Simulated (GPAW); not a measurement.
**1T-VS2 monolayer in an electric field**

How does 1T-VS2 monolayer screen a perpendicular field?

Main program and level: GPAW 26.7.0; GPAW, PAW setups; layer in a repeated cell with vacuum, relaxation of atoms and in-plane cell, in the first sound run; inputs show where later runs differ.

### Step 1. Set-up

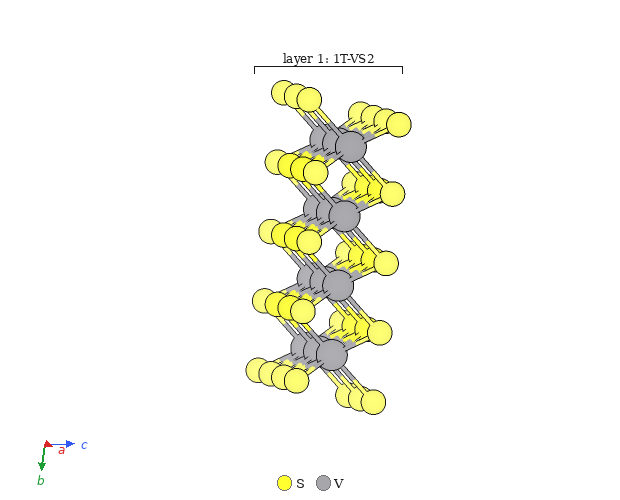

The starting structure, seen from the side, with the c axis across the page (sulfur yellow, vanadium grey). 2×3×1 cells are drawn. Some periodic images of atoms are drawn too.

The cell holds 3 atoms: 2 S and 1 V. Its edges and angles: a = 3.170 Å, b = 3.170 Å, c = 21.248 Å, α = 90.0°, β = 90.0°, γ = 120.0°. Vacuum lies along c.

### Step 2. Relaxation

The atoms are relaxed first, since the surface dipole, and with it the work function, follows the positions of the outer layers.

run.py

```python
import json
import numpy as np
from ase import Atoms
from ase.filters import FrechetCellFilter
from ase.optimize import BFGS
from gpaw import GPAW, PW

slab = Atoms(
    ['S', 'V', 'S'],
    positions=[
        [1.58500, 0.91510, 9.00000],
        [0.00000, 0.00000, 10.62425],
        [-0.00000, 1.83020, 12.24849]],
    cell=[[3.17, 0.0, 0.0], [-1.585, 2.7453, 0.0], [0.0, 0.0, 21.2485]],
    pbc=[True, True, True],
    magmoms=[0.0, 1.0, 0.0])

slab.calc = GPAW(mode=PW(600), xc='PBE', kpts={'size': (12, 12, 1), 'gamma': True},
                 occupations={'name': 'fermi-dirac', 'width': 0.05}, nbands='160%',
                 convergence={'density': 1e-05}, maxiter=200,
                 symmetry={'tolerance': 1e-3}, txt='slab.txt')
result = {}
# The in-plane cell is free; stress needs a cell that repeats along all three vectors
path = []
opt = BFGS(FrechetCellFilter(slab, mask=[1, 1, 0, 0, 0, 1]), maxstep=0.2)
opt.attach(lambda: path.append((slab.get_potential_energy(), slab.positions.tolist(), slab.get_forces().tolist())))
result['relaxed'] = bool(opt.run(fmax=0.02, steps=45))
result['path'] = path
result['cell'] = slab.cell.tolist()
print('in-plane lattice', slab.cell.cellpar().round(4)[[0, 1, 5]])
energy = slab.get_potential_energy()
fermi = slab.calc.get_fermi_level()
v = slab.calc.get_electrostatic_potential().mean((0, 1)) - fermi
n = slab.calc.get_pseudo_density().mean((0, 1))
L = slab.cell[2, 2]
z = np.arange(len(v)) * L / len(v)
low, high = slab.positions[:, 2].min(), slab.positions[:, 2].max()
below, above = np.interp([low - 6.8, high + 6.8], z, v)
slopes = [np.interp(x, z, np.gradient(v, z)) for x in (low - 6.8, high + 6.8)]
eps = np.array([[slab.calc.get_eigenvalues(k, s) for k in range(len(slab.calc.get_ibz_k_points()))]
                for s in range(slab.calc.get_number_of_spins())]) - fermi
top, bottom = eps[eps < 0].max(), eps[eps > 0].min()
dipole = slab.get_dipole_moment()[2]
print(f'energy {energy:.4f} eV, Fermi level {fermi:.4f} eV, dipole {dipole:.5f} e A')
print(f'potential 6.8 A off the faces, from the Fermi level: lower {below:.4f} eV, upper {above:.4f} eV')
print(f'slope of the potential there: lower {slopes[0]:.5f}, upper {slopes[1]:.5f} eV/A')
print(f'nearest levels on the mesh: {top:.4f} and {bottom:.4f} eV')
print('magnetic moment', round(slab.get_magnetic_moment(), 3))
result.update(energy=energy, fermi=fermi, dipole=dipole, below=below, above=above, slopes=slopes, edges=[top, bottom],
              z=z.tolist(), v=v.tolist(), n=n.tolist(), positions=slab.positions.tolist(),
              forces=slab.get_forces(apply_constraint=False).tolist(), moments=slab.get_magnetic_moments().tolist())
json.dump(result, open('result.json', 'w'))
```

Started as:

```sh
OMP_NUM_THREADS=1 OPENBLAS_NUM_THREADS=1 python run.py
```

The log of the run:

```text
Step          Energy          fmax
BFGS:    0      -18.994246        1.792880
BFGS:    1      -19.084639        1.508682
BFGS:    2      -19.239467        0.541755
BFGS:    3      -19.257629        0.244531
BFGS:    4      -19.260146        0.236801
BFGS:    5      -19.271835        0.075979
BFGS:    6      -19.272617        0.022507
BFGS:    7      -19.272705        0.001989
in-plane lattice [  3.1912   3.1912 120.    ]
energy -19.2645 eV, Fermi level -2.1390 eV, dipole -0.00006 e A
potential 6.8 A off the faces, from the Fermi level: lower 5.5232 eV, upper 5.5235 eV
slope of the potential there: lower -0.00005, upper -0.00008 eV/A
nearest levels on the mesh: -0.0691 and 0.0043 eV
magnetic moment 0.352
```

Elapsed: 13 min, on 1 thread of Intel Xeon Platinum 8488C (Sapphire Rapids), shared host; peak memory 0.6 GiB.

Numbers from this step:

```
dipole along the normal                    : -5.89e-5 e·Å
levels nearest the Fermi level on the mesh : -0.06910, 0.004298 eV from the Fermi level
site moments                               : -0.02204, 0.3606, -0.02204 μB
sum of the site moments                    : 0.3165 μB
```

The electrostatic potential energy of an electron (without an applied field's), less the Fermi level, planar mean by z:

```
z (Å)  electrostatic potential energy of an electron (without an applied field's), less the Fermi level, planar mean (eV)
    0                                                                                                                5.52
    2                                                                                                                5.52
    4                                                                                                                5.52
    6                                                                                                                5.52
    8                                                                                                                4.20
   10                                                                                                               -6.07
   12                                                                                                               -17.8
   14                                                                                                                5.40
   16                                                                                                                5.52
   18                                                                                                                5.52
   20                                                                                                                5.52
```

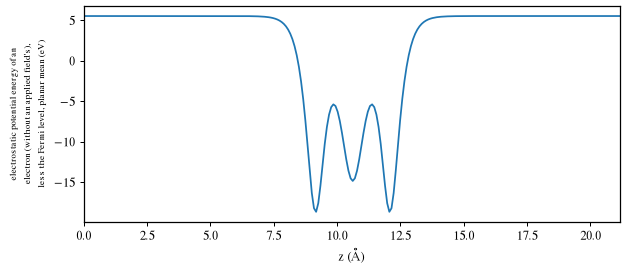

Electrostatic potential energy of an electron (without an applied field's), less the Fermi level, planar mean against z.

The pseudo valence density, planar mean by z:

```
z (Å)  pseudo valence density, planar mean (e/Å³)
    6                                      1.4e-4
    8                                      0.0744
   10                                       0.503
   12                                       0.424
   14                                     0.00688
   16                                      1.4e-5
```

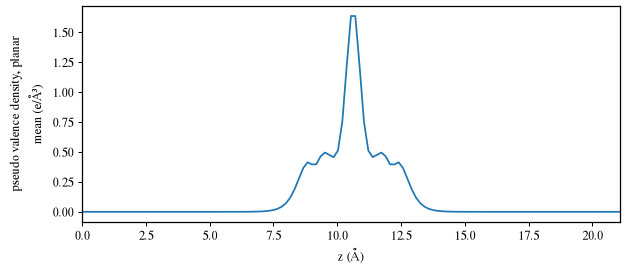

Pseudo valence density, planar mean, plotted against z.

Site moment by atom:

```
atom  site moment (μB)
  S1            -0.022
  V2             0.361
  S3            -0.022
```

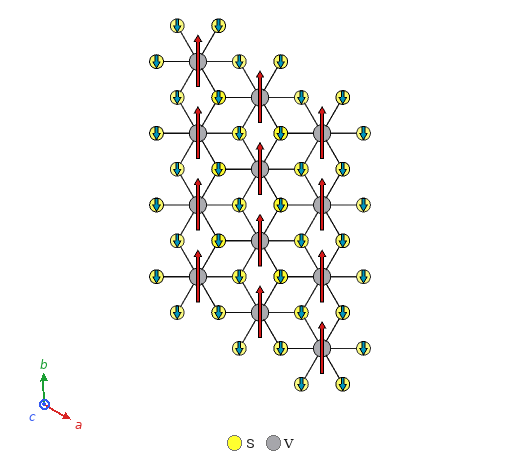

Site moment as arrows, the longest 0.361 μB. Up and down stand for the sign. Arrows give size and sign along the axis of quantisation, drawn up and down the page. Each arrow also spans its atom, so small moments look longer than they are. The two directions have two colours. 2×3×1 cells are drawn. Some periodic images of atoms are drawn too.

The relaxation lowered the energy of the cell by 0.279 eV (energies extrapolated to zero smearing; the optimiser's log prints free energies). The largest force left on a free atom is 0.0020 eV/Å.

### Step 3. Plane waves, PBE

The work function is the vacuum plateau of the electrostatic potential less the Fermi level; a dipole layer lets the two faces have plateaus of their own.

This step: GPAW, PAW setups; slab in vacuum (GPAW 26.7.0).

The cell differs from the one that the last finished run ended in (c 21.248 → 20.945 Å).

Edit run.py of step 2 so:

```diff
@@ -3,4 +3,2 @@
 from ase import Atoms
-from ase.filters import FrechetCellFilter
-from ase.optimize import BFGS
 from gpaw import GPAW, PW
@@ -10,22 +8,15 @@
     positions=[
-        [1.58500, 0.91510, 9.00000],
-        [0.00000, 0.00000, 10.62425],
-        [-0.00000, 1.83020, 12.24849]],
-    cell=[[3.17, 0.0, 0.0], [-1.585, 2.7453, 0.0], [0.0, 0.0, 21.2485]],
-    pbc=[True, True, True],
+        [1.59560, 0.92122, 9.00000],
+        [-0.00000, -0.00000, 10.47235],
+        [0.00000, 1.84243, 11.94468]],
+    cell=[[3.19119, 0.0, 0.0], [-1.5956, 2.76365, 0.0], [0.0, 0.0, 20.9447]],
+    pbc=[True, True, False],
     magmoms=[0.0, 1.0, 0.0])
 
-slab.calc = GPAW(mode=PW(600), xc='PBE', kpts={'size': (12, 12, 1), 'gamma': True},
+slab.calc = GPAW(mode=PW(400), xc='PBE', kpts={'size': (12, 12, 1), 'gamma': True},
                  occupations={'name': 'fermi-dirac', 'width': 0.05}, nbands='160%',
                  convergence={'density': 1e-05}, maxiter=200,
+                 poissonsolver={'dipolelayer': 'xy'},
                  symmetry={'tolerance': 1e-3}, txt='slab.txt')
 result = {}
-# The in-plane cell is free; stress needs a cell that repeats along all three vectors
-path = []
-opt = BFGS(FrechetCellFilter(slab, mask=[1, 1, 0, 0, 0, 1]), maxstep=0.2)
-opt.attach(lambda: path.append((slab.get_potential_energy(), slab.positions.tolist(), slab.get_forces().tolist())))
-result['relaxed'] = bool(opt.run(fmax=0.02, steps=45))
-result['path'] = path
-result['cell'] = slab.cell.tolist()
-print('in-plane lattice', slab.cell.cellpar().round(4)[[0, 1, 5]])
 energy = slab.get_potential_energy()
```

The log of the run:

```text
energy -19.2252 eV, Fermi level -2.0905 eV, dipole -0.00013 e A
potential 6.8 A off the faces, from the Fermi level: lower 5.5232 eV, upper 5.5258 eV
slope of the potential there: lower 0.00002, upper -0.00002 eV/A
nearest levels on the mesh: -0.0660 and 0.0072 eV
magnetic moment 0.347
```

Elapsed: 61 s, on 1 thread; peak memory 0.24 GiB.

Numbers from this step:

* dipole along the normal: -1.32e-4 e·Å
* levels nearest the Fermi level on the mesh: -0.06604, 0.007236 eV from the Fermi level
* upper work function: 5.526 eV
* lower work function: 5.523 eV
* site moments: -0.02175, 0.3554, -0.02175 μB
* sum of the site moments: 0.3119 μB

Electrostatic potential energy of an electron (without an applied field's), less the Fermi level, planar mean against z:

```
z (Å)  electrostatic potential energy of an electron (without an applied field's), less the Fermi level, planar mean (eV)
    0                                                                                                                5.52
    2                                                                                                                5.52
    4                                                                                                                5.52
    6                                                                                                                5.52
    8                                                                                                                3.37
   10                                                                                                               -8.13
   12                                                                                                               -18.0
   14                                                                                                                5.45
   16                                                                                                                5.53
   18                                                                                                                5.53
   20                                                                                                                5.53
```

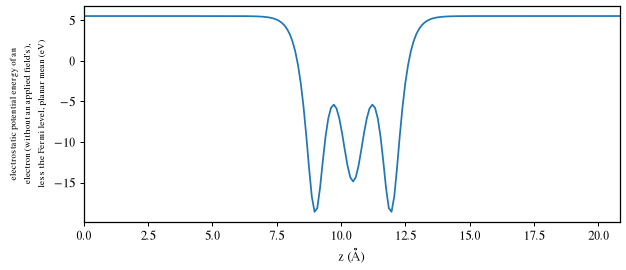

Electrostatic potential energy of an electron (without an applied field's), less the Fermi level, planar mean, plotted against z.

Pseudo valence density, planar mean against z:

```
z (Å)  pseudo valence density, planar mean (e/Å³)
    4                                           0
    6                                      2.2e-4
    8                                       0.121
   10                                       0.692
   12                                       0.391
   14                                     0.00434
   16                                      9.0e-6
```

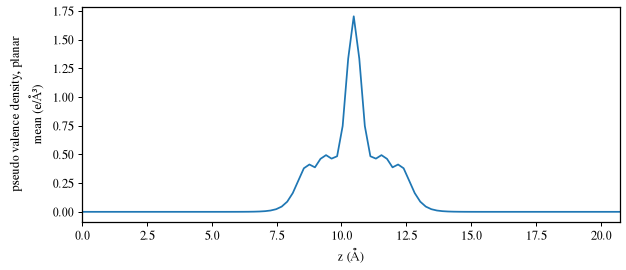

Pseudo valence density, planar mean against z.

The potential is flat to 1.6e-5 eV/Å where it is read, so the vacuum is wide enough.

### Step 4. In a field

A uniform field along the normal polarises the slab; the atoms stay fixed, so this is the electronic response alone.

Edit run.py of step 3 so:

```diff
@@ -4,2 +4,3 @@
 from gpaw import GPAW, PW
+from gpaw.external import ConstantElectricField
 
@@ -19,2 +20,3 @@
                  poissonsolver={'dipolelayer': 'xy'},
+                 external=ConstantElectricField(-0.2, [0, 0, 1]),
                  symmetry={'tolerance': 1e-3}, txt='slab.txt')
```

The log of the run:

```text
energy -19.2300 eV, Fermi level -2.0920 eV, dipole -0.04844 e A
potential 6.8 A off the faces, from the Fermi level: lower 5.0297 eV, upper 6.0235 eV
slope of the potential there: lower 0.00002, upper -0.00001 eV/A
nearest levels on the mesh: -0.0661 and 0.0072 eV
magnetic moment 0.347
```

Wall time 3 min (1 thread); peak memory 0.4 GiB.

Numbers from this step:

```
dipole along the normal                                         : -0.04844 e·Å
levels nearest the Fermi level on the mesh                      : -0.06607, 0.007217 eV from the Fermi level
site moments                                                    : -0.02135, 0.3554, -0.02214 μB
potential below the slab, the applied field's own ramp left out : 5.030 eV from the Fermi level
potential above the slab, the applied field's own ramp left out : 6.024 eV from the Fermi level
```

Table of electrostatic potential energy of an electron (without an applied field's), less the Fermi level, planar mean by z:

```
z (Å)  electrostatic potential energy of an electron (without an applied field's), less the Fermi level, planar mean (eV)
    0                                                                                                                5.53
    2                                                                                                                5.03
    4                                                                                                                5.03
    6                                                                                                                5.03
    8                                                                                                                2.94
   10                                                                                                               -8.22
   12                                                                                                               -17.7
   14                                                                                                                5.94
   16                                                                                                                6.02
   18                                                                                                                6.02
   20                                                                                                                6.02
```

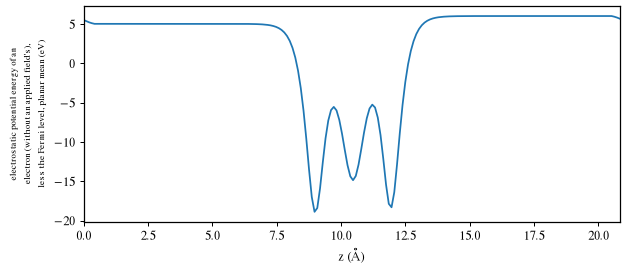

Electrostatic potential energy of an electron (without an applied field's), less the Fermi level, planar mean against z.

The dipole is now -0.0484 e Å, against -1.3e-4 in the run without a field.

### Step 5. In a field

Edit run.py of step 4 so:

```diff
@@ -20,3 +20,3 @@
                  poissonsolver={'dipolelayer': 'xy'},
-                 external=ConstantElectricField(-0.2, [0, 0, 1]),
+                 external=ConstantElectricField(-0.1, [0, 0, 1]),
                  symmetry={'tolerance': 1e-3}, txt='slab.txt')
```

The log of the run:

```text
energy -19.2264 eV, Fermi level -2.0909 eV, dipole -0.02422 e A
potential 6.8 A off the faces, from the Fermi level: lower 5.2766 eV, upper 5.7735 eV
slope of the potential there: lower 0.00002, upper -0.00001 eV/A
nearest levels on the mesh: -0.0662 and 0.0071 eV
magnetic moment 0.347
```

Elapsed: 2.8 min, on 1 thread; peak memory 0.41 GiB.

This step gave:

```
dipole along the normal                                         : -0.02422 e·Å
levels nearest the Fermi level on the mesh                      : -0.06617, 0.007108 eV from the Fermi level
site moments                                                    : -0.02157, 0.3556, -0.02196 μB
sum of the site moments                                         : 0.3121 μB
potential below the slab, the applied field's own ramp left out : 5.277 eV from the Fermi level
potential above the slab, the applied field's own ramp left out : 5.773 eV from the Fermi level
```

The electrostatic potential energy of an electron (without an applied field's), less the Fermi level, planar mean by z:

```
z (Å)  electrostatic potential energy of an electron (without an applied field's), less the Fermi level, planar mean (eV)
    0                                                                                                                5.53
    1                                                                                                                5.28
    2                                                                                                                5.28
    3                                                                                                                5.28
    4                                                                                                                5.28
    5                                                                                                                5.28
    6                                                                                                                5.27
    7                                                                                                                5.19
    8                                                                                                                3.15
    9                                                                                                               -18.6
   10                                                                                                               -8.17
   11                                                                                                               -7.15
   12                                                                                                               -17.9
   13                                                                                                                3.93
   14                                                                                                                5.69
   15                                                                                                                5.77
   16                                                                                                                5.77
   17                                                                                                                5.77
   18                                                                                                                5.77
   19                                                                                                                5.77
   20                                                                                                                5.77
```

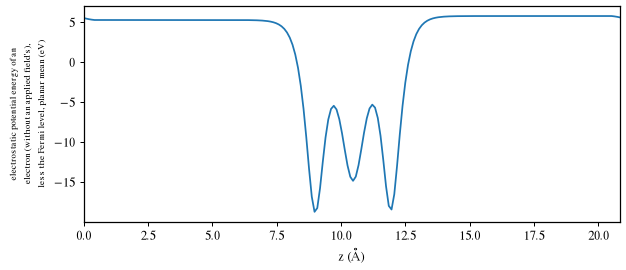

Electrostatic potential energy of an electron (without an applied field's), less the Fermi level, planar mean, plotted against z.

The dipole is now -0.0242 e Å, against -1.3e-4 in the run without a field.

### Step 6. Field on

Edit run.py of step 5 so:

```diff
@@ -20,3 +20,3 @@
                  poissonsolver={'dipolelayer': 'xy'},
-                 external=ConstantElectricField(-0.1, [0, 0, 1]),
+                 external=ConstantElectricField(-0.05, [0, 0, 1]),
                  symmetry={'tolerance': 1e-3}, txt='slab.txt')
```

The log of the run:

```text
energy -19.2255 eV, Fermi level -2.0906 eV, dipole -0.01211 e A
potential 6.8 A off the faces, from the Fermi level: lower 5.4004 eV, upper 5.6489 eV
slope of the potential there: lower 0.00002, upper -0.00001 eV/A
nearest levels on the mesh: -0.0661 and 0.0072 eV
magnetic moment 0.347
```

Run time: 2.6 min. Hardware: 1 thread; peak memory 0.4 GiB.

[end of part 1 of 2]

[Logs are printed without paths, hosts, clocks, repeated set-up lines and the standing remarks that a program may print on its own settings, such as how far it seeks lower states.]

[Hosts, paths, dates, database ids (printed as entryN), source tags and the programs' standing remarks are cut or masked in the printed files.]
